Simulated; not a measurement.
# The band structure of SnI₂

A single layer of SnI₂ with a hexagonal cell, 3.7 Å from its lowest to its highest nuclei, with a = 4.575 Å in the plane. The plot shows bands computed with PBE (a plane-wave cutoff of 420 eV and 6 × 6 × 1 k-points). Dots are the computed points. Zero is the top of the valence band.

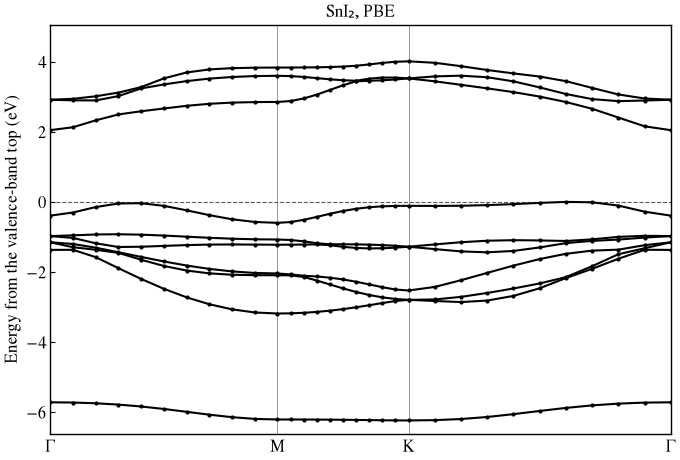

On the lines shown, the highest filled state is between Γ and K (about 40 % of the way from Γ), the lowest empty one at Γ. The gap between them is 2.05 eV and indirect; the smallest vertical gap is 2.43 eV, between Γ and M (about 10 % of the way from Γ). The uppermost valence band stands alone and spans 0.6 eV. A gap of 0.3 eV parts them from the next set. Gaps from PBE tend to fall short of measured ones, often by a third or more. Spin–orbit coupling is left out.

The run (SCF and bands, PBE, SnI2, 3 atoms, k-mesh 6×6×1, cutoff 420 eV) took 5.5 s on 1 × NVIDIA H100 80GB HBM3 (shared by up to 6 runs) with 3 threads of AMD EPYC 7R13 (Zen 3), shared host.
